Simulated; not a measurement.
Si$_{2}$H$_{5}$Cl$_{3}$: several calculations on one system

**1. Relaxation**

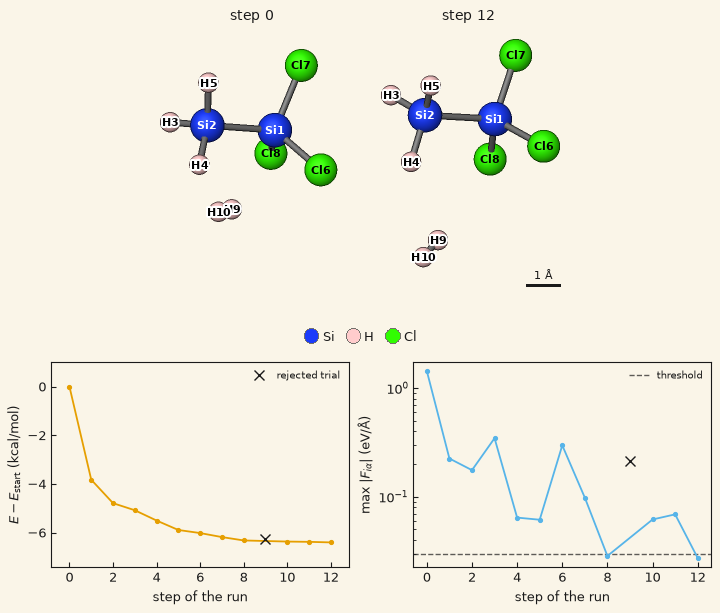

First and last geometry of a relaxation of Si$_{2}$H$_{5}$Cl$_{3}$, with the history of the run. The picture is a ball-and-stick view, seen at a tilt.

The run was meant to prepare an end point of a later path (reaction) calculation, from a guessed geometry; whether the relaxed structure still is that end point isn't judged here.

These are results of an electronic-structure code, RKS PBE0/def2-SVP, not measurements.

Input file:
```yaml
crystal:
  periodic: [false, false, false]
  atoms:
    - { symbol: Si, position_ang: [-0.034998, 0.193841, 0.124339] }
    - { symbol: Si, position_ang: [-0.02168, 0.130291, 2.3809] }
    - { symbol: H, position_ang: [-1.22673, -0.625786, 2.860441] }
    - { symbol: H, position_ang: [1.227766, -0.489821, 2.919189] }
    - { symbol: H, position_ang: [-0.100798, 1.547095, 2.855481] }
    - { symbol: Cl, position_ang: [1.862004, 0.145863, -0.67621] }
    - { symbol: Cl, position_ang: [-0.915791, 1.970691, -0.446783] }
    - { symbol: Cl, position_ang: [-1.154767, -1.294957, -0.766411] }
    - { symbol: H, position_ang: [0.621079, -2.271403, 0.901706] }
    - { symbol: H, position_ang: [0.975114, -2.189114, 1.521447] }
basis:
  gaussian: { orbitals: def2-SVP }
hamiltonian:
  xc: pbe0
relax:
  f_tol: 0.03
  max_steps: 50
```

Command:
```bash
dft run input.yaml --threads 4 --pin off --max-ram 5120MiB --backend cpu --events-out ev --progress --plain --runs-dir out
```

Read the history and describe the run.

It converged. The energy falls by 6.40 kcal/mol in 11 accepted moves (12 points after the start). Largest force component: 1.4 eV/Å at the start, 0.027 eV/Å at the end. The line search rejected the trial step at point 9 of the run, counted from 0. The forces were under the threshold at step 8 (counted from 0), but the run went on from there. H10 moves most after the best rigid fit: 1.43 Å. Largest moves by element: H 1.43 Å, Cl 0.77 Å, Si 0.35 Å. Near-neighbour distances that change, for instance: Si1–Si2 2.257 → 2.333 Å, H9–H10 0.718 → 0.762 Å, Si2–H3 1.501 → 1.492 Å. Bond angles that change, for instance: Si2–Si1–Cl8 114.5° → 110.7°, Si1–Si2–H4 112.1° → 109.0°, Si2–Si1–Cl7 107.7° → 110.6°. Among other motions, groups turn about Si1–Si2 by about 35°.

```csv
step,"E − E(0), kcal/mol","largest force component, eV/Å",note
0,0.00,1.4335,
1,-3.82,0.2249,
2,-4.79,0.1757,
3,-5.08,0.3458,
4,-5.50,0.0643,
5,-5.89,0.0615,
6,-6.02,0.2972,
7,-6.18,0.0981,
8,-6.32,0.0285,
9,-6.27,0.2116,rejected
10,-6.37,0.0618,
11,-6.38,0.0689,
12,-6.40,0.0273,
```

Limits of the set-up: the start holds two separate molecules, 2.2 Å apart at their closest, whose relative position is a soft coordinate and is computed without a dispersion correction.

**2. Relaxation**

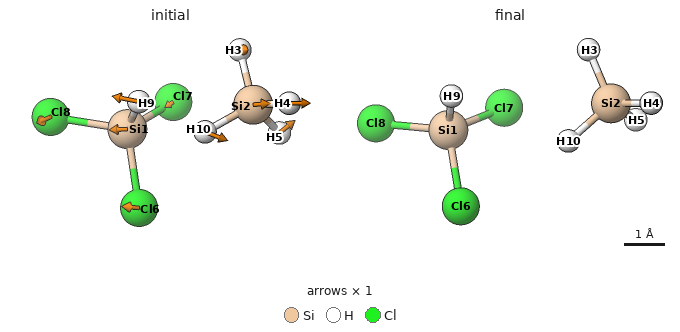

The structure of Si2H5Cl3 before (left) and after (right) a relaxation, at one scale. The orange arrows give the displacements, at their true length.

A ball-and-stick model, seen at a tilt.

The run was meant to prepare an end point of a later path (reaction) calculation, from a guessed geometry; whether the relaxed structure still is that end point isn't judged here.

Theory: RKS PBE0/def2-SVP. (no spin polarisation; force threshold 0.03 eV/Å; at most 50 steps)

Q: What changed between the two?

A: Over 13 geometry steps the energy falls by 7.14 kcal/mol. Largest force component: 0.91 eV/Å at the start, 0.015 eV/Å at the end. The forces were under the threshold at step 5 (counted from 0), but the run went on from there. The largest move after the best rigid fit is that of H9, 0.73 Å. By element the largest moves are H 0.73 Å, Cl 0.61 Å, Si 0.50 Å. Some distances before and after: Si2–H10 1.470 → 1.494 Å, Si1–H9 1.462 → 1.475 Å. The run took 24 s on 4 threads of Arm Neoverse V2, on a shared host, peak memory 0.3 GiB.

**3. Path**

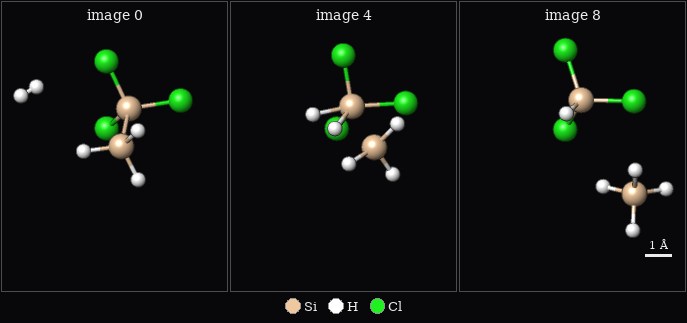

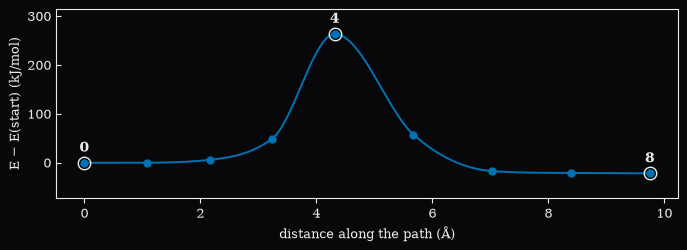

A search for the minimum-energy path of Si₂H₅Cl₃, made up at the start of Si₂H₃Cl₃ and H2 by the nudged elastic band. Images are numbered from 0 (start) to 8 (end). Style: ball-and-stick. Shown from a free direction.

Theory: RKS PBE0/def2-SVP. Run with 7 movable images; climbing image; force threshold 0.05 eV/Å; iteration limit 60; starting path through a guess of the saddle point.

What happens along the path, and what is the barrier?

Answer. The highest point, image 4, lies 263.8 kJ/mol above the start and 285.5 kJ/mol above the end; the end is at −21.7 kJ/mol relative to the start. Breaking: H–H (0.76 → 3.23 Å), Si–Si (2.33 → 4.40 Å). Forming: 2 H–Si (3.97–4.35 → 1.47–1.49 Å). The band converged in 21 iterations. The largest component of the band force went from 5 to 0.041 eV/Å. The climbing image converged on the top of the path. Its vibrational analysis gives one imaginary mode (1307i cm⁻¹), as a transition state must have.

Limits of the set-up: the start holds two separate molecules, 3.1 Å apart at their closest, whose relative position is a soft coordinate and is computed without a dispersion correction.
